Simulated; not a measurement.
**Optical response of HfGeS3 (model structure)**

Aim: the dielectric function of HfGeS3 (model structure), and the optical constants that follow from it. The cell was made here by substitution or stacking, whether or not such a phase is known. It was built so: All O replaced by S and Pb replaced by Ge in the Pm-3m structure of HfPbO3.

Program: an electronic-structure code. Level of theory: DFT, PBE, plane-wave PAW, default files, scalar-relativistic, independent-particle optical response without local fields. Results are calculated unless marked as measured.

## Step 1: The structure

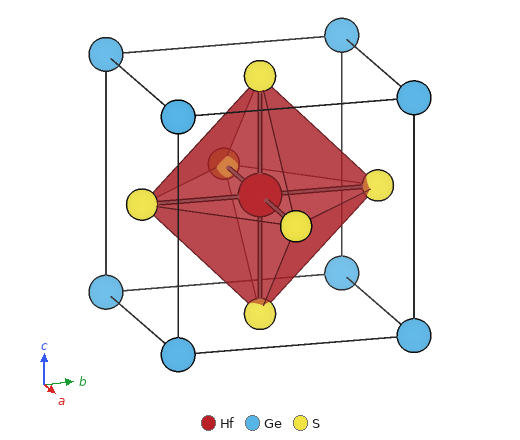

Start, viewed slightly off an axis; hafnium red, germanium blue, sulfur yellow. Some periodic images of atoms are drawn too.

## Step 2: Relaxation

Spectra hang on bond lengths, so the cell is first brought to its minimum.

This step: DFT, PBE, plane-wave PAW, default files, scalar-relativistic, relaxation.

input.yaml

```yaml
crystal:
  lattice:
    - [4.81123031, 0.0, 0.0]
    - [0.0, 4.81123031, 0.0]
    - [0.0, 0.0, 4.81123031]
  atoms:
    - { symbol: Hf, position: [0.5, 0.5, 0.5] }
    - { symbol: Ge, position: [0.0, 0.0, 0.0] }
    - { symbol: S, position: [0.5, 0.5, 0.0] }
    - { symbol: S, position: [0.5, 0.0, 0.5] }
    - { symbol: S, position: [0.0, 0.5, 0.5] }
kpoints:
  mp_grid: { grid: [5, 5, 5] }
scf:
  occupations: { method: fermi_dirac, width: 0.05 }
hamiltonian:
  xc: pbe
  pseudopotentials: { kind: paw }
output:
  forces: true
  stress: true
relax:
  f_tol: 0.02
  max_steps: 50
  cell: {}
```

On the command line:

```console
$ dft run input.yaml --threads 2 --pin off --max-ram 5120MiB --backend cpu --events-out ev --progress --plain --runs-dir out
```

Numbers of over 12 decimals in the logs are rounded to 6 here.

Log:

```text
Engine: dft, aarch64-unknown-linux-gnu
Pseudopotentials: kind: paw
Pseudopotential: Hf, paw, valence charge 26, recommended cutoff 420 eV (normal), Hf.paw
Pseudopotential: Ge, paw, valence charge 14, recommended cutoff 420 eV (normal), Ge.paw
Pseudopotential: S, paw, valence charge 6, recommended cutoff 420 eV (normal), S.paw
Functional definition: PBE
  parameter kappa = 0.804
  parameter beta = 0.066725
  exchange = pbe_x(kappa = kappa, mu = beta*pi^2/3)
  correlation = pbe_c(beta = beta)
Crystal: 5 atoms, lattice volume = 111.370 Å³
Basis set: ecut = 420 eV, 2109 PW (Γ), exchange–correlation on 72×72×72 points (8 copies of the dense FFT grid, shifted against one another)
Bands: 35, of which v1, the nominal top of the filled ones, is band 29 counted from 1 (28 counted from 0)
Symmetry: 48 space group operations
Space group: Pm-3m (ITA 221), of the structure as read, at distance tolerance 4.8e-5 Å
k-points: 10 of 125
Non-local potential: Hf, projectors of the file, l = 0: 3, l = 1: 2, l = 2: 2, l = 3: 3
Non-local potential: Ge, projectors of the file, l = 0: 2, l = 1: 2, l = 2: 3, l = 3: 1
Non-local potential: S, projectors of the file, l = 0: 2, l = 1: 2, l = 2: 2
PAW form: soft (Blöchl's): semilocal exchange-correlation on the pseudo side does not see the compensation charge
PAW one-centre angular grid: Hf, 590 points (default); XC on 64 Gauss nodes
PAW one-centre angular grid: Ge, 590 points (default); XC on 64 Gauss nodes
PAW one-centre angular grid: S, 110 points (default); XC on 64 Gauss nodes
Initial density: superposition of atomic densities (neutral atoms: chi_scale 0, normalization atom), corrected by the library's trained network
Initial wavefunctions: pseudopotential atomic-orbital guess
Functional: x = pbe(κ = 0.804, μ = 0.219515), c = pbe(β = 0.066725)
SCF iter   1: F=—  HF=-22724.800103 eV  |F-HF|=—  |Δ(HF+E_count)|=         —  Δρ=7.63e-3  dr2=1.90e-1  ethr=1.77e-3  ⟨swp⟩=6.2  Hψ=1325  notcnv=0
preconditioner: auto → Resta (q_TF=auto, 2.447 Å⁻¹)  ε∞=6.0  [insulator: Δε(μ)=0.551 eV  Ē_g=9.925 eV  σ=0.050 eV  W_gap=0.99  n_scr=26 (ndim 8)  ℏωp=22.3 eV  f_vac=0.007  D(μ)=0.04/eV (n_scr^D=0)  ε∞_Penn≈6.0]
SCF iter   2: F=—  HF=-22724.758246 eV  |F-HF|=—  |Δ(HF+E_count)|=   4.19e-2  Δρ=2.63e-3  dr2=2.59e-2  ethr=3.27e-4  ⟨swp⟩=2.4  Hψ=478  notcnv=0  defer=3
SCF iter   3: F=—  HF=-22724.752516 eV  |F-HF|=—  |Δ(HF+E_count)|=   5.73e-3  Δρ=7.20e-4  dr2=5.65e-4  ethr=4.47e-5  ⟨swp⟩=2.1  Hψ=471  notcnv=0  defer=3
SCF iter   4: F=—  HF=-22724.752478 eV  |F-HF|=—  |Δ(HF+E_count)|=   3.83e-5  Δρ=3.15e-4  dr2=9.60e-5  ethr=9.75e-7  ⟨swp⟩=2.0  Hψ=623  notcnv=0  defer=3
SCF iter   5: F=—  HF=-22724.752439 eV  |F-HF|=—  |Δ(HF+E_count)|=   3.86e-5  Δρ=1.63e-4  dr2=2.87e-5  ethr=1.66e-7  ⟨swp⟩=2.0  Hψ=629  notcnv=0  defer=3
SCF iter   6: F=—  HF=-22724.752626 eV  |F-HF|=—  |Δ(HF+E_count)|=   1.87e-4  Δρ=5.77e-5  dr2=2.96e-6  ethr=4.96e-8  ⟨swp⟩=2.0  Hψ=572  notcnv=0  defer=3
SCF iter   7: F=—  HF=-22724.752629 eV  |F-HF|=—  |Δ(HF+E_count)|=   3.39e-6  Δρ=1.46e-5  dr2=2.23e-7  ethr=5.10e-9  ⟨swp⟩=2.0  Hψ=601  notcnv=0  defer=3
SCF iter   8: F=—  HF=-22724.752629 eV  |F-HF|=—  |Δ(HF+E_count)|=   3.80e-7  Δρ=7.03e-6  dr2=2.01e-7  ethr=1.72e-10  ⟨swp⟩=4.2  Hψ=1255  notcnv=0
SCF iter   9: F=-22724.752629 eV  HF=-22724.752629 eV  |F-HF|=1.57e-9  |Δ(HF+E_count)|=   3.34e-8  Δρ=9.27e-7  dr2=1.73e-9  ethr=1.72e-10  ⟨swp⟩=3.0  Hψ=1300  notcnv=0
SCF 1 converged in 9 iterations: F = -22724.752629 eV  dr2 = 1.73e-9
  greatest PAW one-centre occupation: 0.999 electrons in one spin orbital (limit 2), on the Hf atom at site 0 (counted from 0), in its partial waves of l = 0
relax step   1: F+E_penalty+E_count = -22724.75262929 eV  Δ(F+E_penalty+E_count) = +0.000e0 eV  max|allowed force component| = 1.233e-28 eV/Å  Δτ_max = 0.0000 Å  P = +6.611 GPa  Ω = 111.370 Å³  (9 SCF iters, dr2 threshold 1.00e-7 eV, accepted)
Crystal: 5 atoms, lattice volume = 121.429 Å³
Basis set: ecut = 420 eV, 2373 PW (Γ), exchange–correlation on 72×72×72 points (8 copies of the dense FFT grid, shifted against one another)
Initial density: handed on by an earlier stage of this run
Initial wavefunctions: those handed on with the density
iter 1 solved again at ethr=6.62e-4 eV; its pass at ethr=3.10e-3 eV (dr2=3.84e-1 eV) is discarded
SCF iter   1: F=—  HF=-22725.002564 eV  |F-HF|=—  |Δ(HF+E_count)|=         —  Δρ=8.34e-3  dr2=3.84e-1  ethr=6.62e-4  ⟨swp⟩=1.0  Hψ=1844  notcnv=0
preconditioner: auto → LDOS  [metal: Δε(μ)=0.049 eV  Ē_g=9.490 eV  σ=0.050 eV  W_gap=0.24  n_scr=26 (ndim 8)  ℏωp=21.3 eV  f_vac=0.019  D(μ)=3.01/eV (n_scr^D=18)  β→1.0]
SCF iter   2: F=—  HF=-22725.048991 eV  |F-HF|=—  |Δ(HF+E_count)|=   4.64e-2  Δρ=1.18e-2  dr2=4.89e-1  ethr=6.62e-4  ⟨swp⟩=3.5  Hψ=763  notcnv=0
preconditioner: auto → Resta (q_TF=auto, 2.412 Å⁻¹)  ε∞=5.6  [insulator: Δε(μ)=0.267 eV  Ē_g=9.916 eV  σ=0.050 eV  W_gap=0.87  n_scr=26 (ndim 8)  ℏωp=21.3 eV  f_vac=0.012  D(μ)=0.68/eV (n_scr^D=0)  ε∞_Penn≈5.6  β→0.5]
SCF iter   3: F=—  HF=-22724.917760 eV  |F-HF|=—  |Δ(HF+E_count)|=   1.31e-1  Δρ=2.62e-3  dr2=2.24e-2  ethr=6.62e-4  ⟨swp⟩=2.9  Hψ=622  notcnv=0
SCF iter   4: F=—  HF=-22724.912023 eV  |F-HF|=—  |Δ(HF+E_count)|=   5.74e-3  Δρ=6.73e-4  dr2=4.82e-4  ethr=3.86e-5  ⟨swp⟩=2.0  Hψ=679  notcnv=0
SCF iter   5: F=—  HF=-22724.912332 eV  |F-HF|=—  |Δ(HF+E_count)|=   3.09e-4  Δρ=4.08e-4  dr2=1.86e-4  ethr=8.31e-7  ⟨swp⟩=2.0  Hψ=576  notcnv=0
SCF iter   6: F=—  HF=-22724.912403 eV  |F-HF|=—  |Δ(HF+E_count)|=   7.08e-5  Δρ=9.08e-5  dr2=1.22e-5  ethr=3.20e-7  ⟨swp⟩=2.0  Hψ=637  notcnv=0
SCF iter   7: F=—  HF=-22724.912412 eV  |F-HF|=—  |Δ(HF+E_count)|=   8.73e-6  Δρ=4.18e-5  dr2=2.64e-6  ethr=2.10e-8  ⟨swp⟩=2.1  Hψ=609  notcnv=0
SCF iter   8: F=—  HF=-22724.912415 eV  |F-HF|=—  |Δ(HF+E_count)|=   2.64e-6  Δρ=1.80e-5  dr2=5.11e-7  ethr=4.55e-9  ⟨swp⟩=2.0  Hψ=587  notcnv=0
SCF iter   9: F=-22724.912415 eV  HF=-22724.912415 eV  |F-HF|=1.85e-8  |Δ(HF+E_count)|=   8.23e-7  Δρ=5.01e-6  dr2=2.87e-8  ethr=8.62e-10  ⟨swp⟩=4.0  Hψ=1264  notcnv=0
SCF 2 converged in 9 iterations: F = -22724.912415 eV  dr2 = 2.87e-8
relax step   2: F+E_penalty+E_count = -22724.91241545 eV  Δ(F+E_penalty+E_count) = -1.598e-1 eV  max|allowed force component| = 1.880e-28 eV/Å  Δτ_max = 0.0000 Å  P = -0.931 GPa  Ω = 121.429 Å³  energy of the carried Pulay correction = -1.525e-3 eV  (9 SCF iters, dr2 threshold 5.00e-7 eV, accepted)
Crystal: 5 atoms, lattice volume = 120.090 Å³
Basis set: ecut = 420 eV, 2325 PW (Γ), exchange–correlation on 72×72×72 points (8 copies of the dense FFT grid, shifted against one another)
iter 1 solved again at ethr=8.92e-6 eV; its pass at ethr=3.10e-3 eV (dr2=5.17e-3 eV) is discarded
SCF iter   1: F=—  HF=-22724.917912 eV  |F-HF|=—  |Δ(HF+E_count)|=         —  Δρ=9.66e-4  dr2=4.73e-3  ethr=8.92e-6  ⟨swp⟩=2.1  Hψ=1653  notcnv=0
preconditioner: auto → Resta (q_TF=auto, 2.417 Å⁻¹)  ε∞=5.9  [insulator: Δε(μ)=0.276 eV  Ē_g=9.706 eV  σ=0.050 eV  W_gap=0.88  n_scr=26 (ndim 8)  ℏωp=21.4 eV  f_vac=0.010  D(μ)=0.58/eV (n_scr^D=0)  ε∞_Penn≈5.9]
SCF iter   2: F=—  HF=-22724.916869 eV  |F-HF|=—  |Δ(HF+E_count)|=   1.04e-3  Δρ=4.30e-4  dr2=7.41e-4  ethr=8.15e-6  ⟨swp⟩=1.7  Hψ=407  notcnv=0
SCF iter   3: F=—  HF=-22724.916679 eV  |F-HF|=—  |Δ(HF+E_count)|=   1.89e-4  Δρ=1.32e-4  dr2=2.92e-5  ethr=1.28e-6  ⟨swp⟩=2.0  Hψ=540  notcnv=0
SCF iter   4: F=—  HF=-22724.916971 eV  |F-HF|=—  |Δ(HF+E_count)|=   2.91e-4  Δρ=7.49e-5  dr2=9.64e-6  ethr=5.03e-8  ⟨swp⟩=2.1  Hψ=639  notcnv=0
SCF iter   5: F=—  HF=-22724.916973 eV  |F-HF|=—  |Δ(HF+E_count)|=   2.08e-6  Δρ=2.87e-5  dr2=2.01e-6  ethr=1.66e-8  ⟨swp⟩=2.0  Hψ=640  notcnv=0
SCF iter   6: F=-22724.916973 eV  HF=-22724.916973 eV  |F-HF|=1.96e-8  |Δ(HF+E_count)|=   9.93e-8  Δρ=9.60e-6  dr2=2.44e-7  ethr=8.62e-10  ⟨swp⟩=5.0  Hψ=1445  notcnv=0
SCF 3 converged in 6 iterations: F = -22724.916973 eV  dr2 = 2.44e-7
relax step   3: F+E_penalty+E_count = -22724.91697282 eV  Δ(F+E_penalty+E_count) = -4.557e-3 eV  max|allowed force component| = 9.742e-30 eV/Å  Δτ_max = 0.0000 Å  P = -0.105 GPa  Ω = 120.090 Å³  energy of the carried Pulay correction = -1.329e-3 eV  (6 SCF iters, dr2 threshold 5.00e-7 eV, accepted)
[...]
relax step   4: F+E_penalty+E_count = -22724.91705136 eV  Δ(F+E_penalty+E_count) = -7.854e-5 eV  max|allowed force component| = 5.370e-29 eV/Å  Δτ_max = 0.0000 Å  P = +0.002 GPa  Ω = 119.922 Å³  energy of the carried Pulay correction = -1.305e-3 eV  (6 SCF iters, dr2 threshold 2.75e-8 eV, accepted)
Initial wavefunctions: pseudopotential atomic-orbital guess (no wavefunctions were taken with the density)
iter 1 solved again at ethr=4.04e-7 eV; its pass at ethr=3.10e-3 eV (dr2=2.34e-4 eV) is discarded
SCF iter   1: F=—  HF=-22724.903534 eV  |F-HF|=—  |Δ(HF+E_count)|=         —  Δρ=8.35e-4  dr2=3.57e-5  ethr=4.04e-7  ⟨swp⟩=3.0  Hψ=2107  notcnv=0
preconditioner: auto → Resta (q_TF=auto, 2.417 Å⁻¹)  ε∞=5.9  [insulator: Δε(μ)=0.254 eV  Ē_g=9.687 eV  σ=0.050 eV  W_gap=0.85  n_scr=26 (ndim 8)  ℏωp=21.4 eV  f_vac=0.011  D(μ)=0.69/eV (n_scr^D=0)  ε∞_Penn≈5.9]
SCF iter   2: F=—  HF=-22724.914796 eV  |F-HF|=—  |Δ(HF+E_count)|=   1.13e-2  Δρ=4.23e-4  dr2=9.99e-6  ethr=6.16e-8  ⟨swp⟩=2.0  Hψ=554  notcnv=0
SCF iter   3: F=—  HF=-22724.917579 eV  |F-HF|=—  |Δ(HF+E_count)|=   2.78e-3  Δρ=2.00e-4  dr2=1.84e-6  ethr=1.72e-8  ⟨swp⟩=2.3  Hψ=578  notcnv=0
SCF iter   4: F=—  HF=-22724.918383 eV  |F-HF|=—  |Δ(HF+E_count)|=   8.04e-4  Δρ=1.99e-5  dr2=1.20e-7  ethr=3.17e-9  ⟨swp⟩=2.0  Hψ=604  notcnv=0
SCF iter   5: F=—  HF=-22724.918386 eV  |F-HF|=—  |Δ(HF+E_count)|=   3.37e-6  Δρ=1.16e-5  dr2=3.82e-8  ethr=2.07e-10  ⟨swp⟩=2.0  Hψ=607  notcnv=0
SCF iter   6: F=—  HF=-22724.918389 eV  |F-HF|=—  |Δ(HF+E_count)|=   2.30e-6  Δρ=2.73e-6  dr2=1.07e-8  ethr=6.58e-11  ⟨swp⟩=2.0  Hψ=596  notcnv=0
SCF iter   7: F=—  HF=-22724.918389 eV  |F-HF|=—  |Δ(HF+E_count)|=   6.47e-8  Δρ=1.24e-6  dr2=4.51e-9  ethr=1.85e-11  ⟨swp⟩=2.0  Hψ=574  notcnv=0
SCF iter   8: F=—  HF=-22724.918389 eV  |F-HF|=—  |Δ(HF+E_count)|=   2.91e-9  Δρ=2.86e-7  dr2=2.16e-10  ethr=7.78e-12  ⟨swp⟩=2.0  Hψ=523  notcnv=0
SCF iter   9: F=-22724.918389 eV  HF=-22724.918389 eV  |F-HF|=7.28e-12  |Δ(HF+E_count)|=  1.56e-10  Δρ=4.99e-8  dr2=6.20e-12  ethr=1.00e-12  ⟨swp⟩=4.2  Hψ=1181  notcnv=0
SCF 5 converged in 9 iterations: F = -22724.918389 eV  dr2 = 6.20e-12
relax step   5: F+E_penalty+E_count = -22724.91838886 eV  Δ(F+E_penalty+E_count) = -1.338e-3 eV  max|allowed force component| = 6.128e-29 eV/Å  Δτ_max = 0.0000 Å  P = +0.005 GPa  Ω = 119.922 Å³  stress off target by 4.79e-3 GPa  SCF on the basis re-selected at this cell (its energy is not comparable with the rows above)  (9 SCF iters)
basis re-selected at this cell: Δ(F+E_penalty+E_count) = -1.338e-3 eV, ΔP = +0.003 GPa vs the last step (what re-selecting the basis moved, of the pressure what is left beyond the Pulay correction that the steps carried, after the strain that the cell walked since its last selection, with what the two solves' SCF thresholds leave and, on support functions, any second-order correction that the steps lacked; it is no m [...]
SCF converged after 9 iterations
Free energy (F): -22724.918389 eV
Harris-Foulkes:  -22724.918389 eV  (|F-HF|=7.28e-12)
Internal energy: -22724.910408 eV  (E = F + TS)
E sigma→0 (E₀):  -22724.914399 eV
Entropy (-TS):   -0.007981 eV (-1.596 meV/atom)
Fermi energy:    7.682359 eV
--- Per-component energies (eV) ---
  E_band       = -438.175424
  E_kinetic    = 846.308137
  E_local      = -10469.741963  (includes V_loc(G=0)·N_el)
  E_nonlocal   = -747.164532
  E_hartree    = 4705.158149
  E_xc         = -663.476225
  E_vxc        = -588.007815  (∫ρ·V_xc dr)
  E_paw        = -10740.553405  (= ΣΔE_a)
  E_vpaw       = 1110.114238  (= ΣTr[D̂ρ^β])
  E_aug_tail   = 0.000329  (compensation charges beyond the density's cutoff)
  E_ewald      = -5655.440899
  E_smearing   = -0.007981  (= −TS)
  E_closure    = -0.000000  (closes the sum)
  Σ components = -22724.918389   (vs F -22724.918389, Δ=0.00e0)
--- Forces (eV/Å), atoms counted from 1 ---
  atom   1  Hf     0.00000000     0.00000000     0.00000000
  atom   2  Ge    -0.00000000    -0.00000000     0.00000000
  atom   3  S      0.00000000     0.00000000     0.00000000
  atom   4  S     -0.00000000    -0.00000000    -0.00000000
  atom   5  S     -0.00000000    -0.00000000    -0.00000000
  max |Σ_I F_I| component: 7.22e-29 eV/Å
--- Stress (GPa, compression-positive) ---
        0.004793      -0.000000      -0.000000
       -0.000000       0.004793       0.000000
       -0.000000       0.000000       0.004793
  P = ⅓ Tr σ = 0.0048 GPa (0.048 kbar)
--- Relaxed structure (4 steps of the walk, 4 accepted, 1 SCFs on fresh bases) ---
  F+E_penalty+E_count = -22724.91838886 eV   max|allowed force component| = 6.128e-29 eV/Å   (the final SCF, on the basis selected at the relaxed cell)
  cell:  # Å, volume = 119.9223 Å³
    - [4.931359, 0, 0]
    - [0, 4.931359, 0]
    - [0, 0, 4.931359]
  atoms:
    - { symbol: Hf, position: [0.5, 0.5, 0.5] }
    - { symbol: Ge, position: [0, 0, 0] }
    - { symbol: S, position: [0.5, 0.5, 0] }
    - { symbol: S, position: [0.5, 0, 0.5] }
    - { symbol: S, position: [0, 0.5, 0.5] }
```

Elapsed: 7.5 s, on 2 threads of Arm Neoverse V2, shared host; peak memory 0.42 GiB.

The steps of the relaxation:

```
step  energy less that of the first step (eV)  largest force component (eV/Å)  pressure (GPa)  volume (Å³)
   1                                   0.0000                          0.0000            6.61       111.37
   2                                  -0.1598                          0.0000           -0.93       121.43
   3                                  -0.1643                          0.0000           -0.10       120.09
   4                                  -0.1644                          0.0000            0.00       119.92
  5*                                  -0.1658                          0.0000            0.00       119.92
```

Relaxation steps marked * repeat the geometry before them on a plane-wave basis chosen anew for their cell, so energy and pressure can jump there.

The run keeps the 48 symmetry operations that it works with, so distortions that break them were not tested.

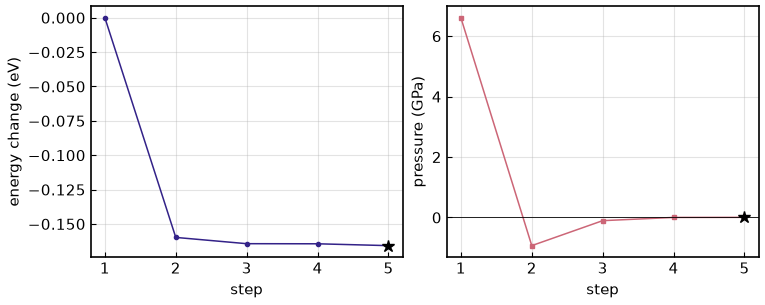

Energy and pressure along the relaxation. Stars mark steps on a basis chosen anew.

```
conventional cell, symmetrised  before  after  change
                         a (Å)   4.811  4.931  +2.5 %
                         b (Å)   4.811  4.931  +2.5 %
                         c (Å)   4.811  4.931  +2.5 %
              volume (Å³/atom)   22.27  23.98  +7.7 %
```

Final coordinates:

```xyz
5
Lattice="4.9314 0.0000 0.0000 0.0000 4.9314 0.0000 0.0000 0.0000 4.9314" Properties=species:S:1:pos:R:3 pbc="T T T"
Hf    2.4657    2.4657    2.4657
Ge    0.0000    0.0000    0.0000
S     2.4657    2.4657    0.0000
S     2.4657    0.0000    2.4657
S     0.0000    2.4657    2.4657
```

The relaxation ends with a pressure of 0.00 GPa.

(Continued in part 2 of 2.)

[Logs are printed without paths, hosts, clocks, repeated set-up lines and the standing remarks that a program may print on its own settings, such as how far it seeks lower states.]

[Hosts, paths, dates, database ids (printed as entryN), source tags and the programs' standing remarks are cut or masked in the printed files.]
